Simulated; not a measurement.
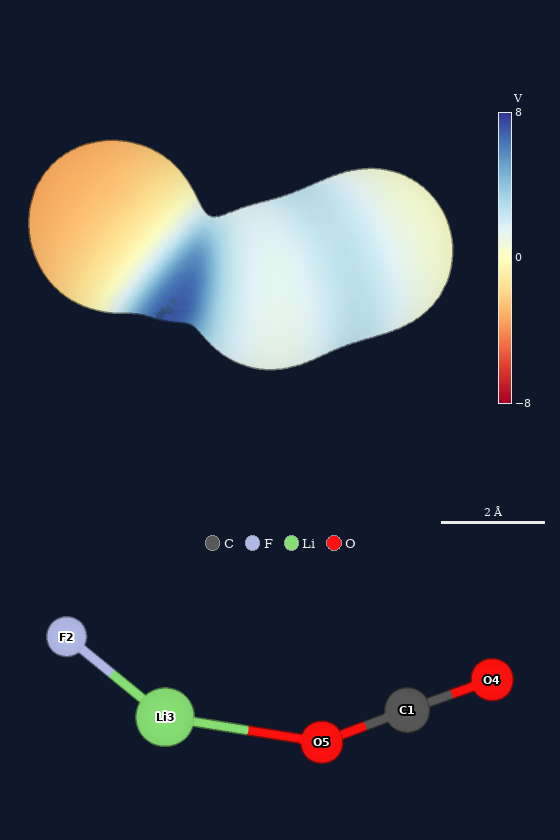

*CFLiO2 (SMILES O=C=[O+][Li-][F]). The molecular electrostatic potential painted on the density surface at 0.002 e/bohr³, seen at a tilt; the colour scale runs from red (negative) to blue (positive). The bare structure is drawn below in the same view.*

Geometry: BLYP-D3(BJ)/def2-SVP.

Computed with an electronic-structure code, isolated molecule in a Gaussian basis; Kohn-Sham density functional theory, functional PBE0.

```xyz
5

C    -0.0037   -0.0448   -1.4523
F    -0.0035    0.4545    2.7941
Li    0.0026   -0.4713    1.5517
O    -0.0089    0.4737   -2.4982
O     0.0017   -0.5850   -0.4004
```

Where is the surface potential most negative and most positive?

Answer. The most negative region (about −3.2 V) lies over F2, the most positive (about +6.9 V) over Li3.

Time and hardware: the run behind this (5 atoms in its input) needed 5.1 s (wall time) on one thread of Arm Neoverse V1. The host was shared with other jobs. The program was a development build.
